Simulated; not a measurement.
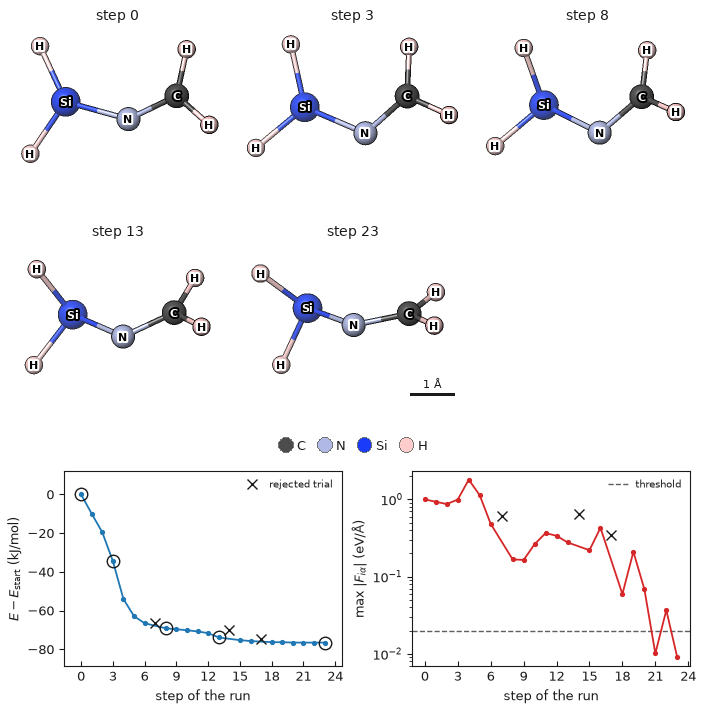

Frames of a relaxation of CH$_{4}$NSi (multiplicity 2), marked on the history of the run. The picture is a ball-and-stick view, seen at a tilt.

The run was meant to prepare an end point of a later path (hydrogen shift) calculation, from a guessed geometry; whether the relaxed structure still is that end point isn't judged here.

Level of theory: UKS PBE0-D4/STO-3G. Settings: collinear spin; force threshold 0.02 eV/Å; at most 50 steps.

What happens along the run?

Answer. After 20 accepted moves (23 points after the start) the energy has fallen by 76.5 kJ/mol. Largest force component: 1 eV/Å at the start, 0.009 eV/Å at the end. The line search rejected the trial steps at points 7, 14, 17 of the run, counted from 0. The forces were under the threshold at step 21 (counted from 0), but the run went on from there. The atom that moves furthest after the best rigid fit is an H atom (1.04 Å). Largest moves by element: H 1.04 Å, N 0.49 Å, Si 0.42 Å, C 0.07 Å. Among the contacts that change: N–Si 1.642 → 1.802 Å, C–H 1.080 → 1.107 Å, H–Si 1.446 → 1.457 Å, C–N 1.298 → 1.290 Å. Bond angles that change, for instance: N–Si–H 133.0° → 102.7°, C–N–Si 141.7° → 124.1°, H–Si–H 116.4° → 105.6°. From step 0 to 3: an H atom moves most (0.43 Å), energy −34.4 kJ/mol. From step 3 to 8: an H atom moves most (0.32 Å), energy −34.7 kJ/mol. From step 8 to 13: an H atom moves most (0.56 Å), energy −4.72 kJ/mol. From step 13 to 23: an H atom moves most (0.36 Å), energy −2.67 kJ/mol.

| step | E − E(0), kJ/mol | largest force component, eV/Å | note |
| --- | --- | --- | --- |
| 0 | 0.00 | 1.0012 |  |
| 1 | -9.92 | 0.9333 |  |
| 2 | -19.51 | 0.8714 |  |
| 3 | -34.38 | 0.9979 |  |
| 4 | -54.02 | 1.8050 |  |
| 5 | -62.86 | 1.1330 |  |
| 6 | -66.51 | 0.4829 |  |
| 7 | -66.38 | 0.6040 | rejected |
| 8 | -69.13 | 0.1674 |  |
| 9 | -69.61 | 0.1649 |  |
| 10 | -70.12 | 0.2631 |  |
| 11 | -70.73 | 0.3671 |  |
| 12 | -71.63 | 0.3387 |  |
| 13 | -73.85 | 0.2779 |  |
| 14 | -70.19 | 0.6483 | rejected |
| 15 | -75.24 | 0.2203 |  |
| 16 | -75.71 | 0.4295 |  |
| 17 | -74.62 | 0.3488 | rejected |
| 18 | -76.28 | 0.0596 |  |
| 19 | -76.31 | 0.2102 |  |
| 20 | -76.48 | 0.0692 |  |
| 21 | -76.51 | 0.0101 |  |
| 22 | -76.52 | 0.0369 |  |
| 23 | -76.52 | 0.0090 |  |

Limits of the set-up: STO-3G is a minimal basis, so the numbers are rough.

The PBE0-D4/STO-3G relaxation behind this (7 atoms in its input) took 32 s (wall time) on one thread of Arm Neoverse V2. The command was `dft run input.yaml --threads 1 --pin off --max-ram 2048MiB --backend cpu --events-out ev --progress --plain --runs-dir out`. The host was shared, so the time is rough. The program was a development build.
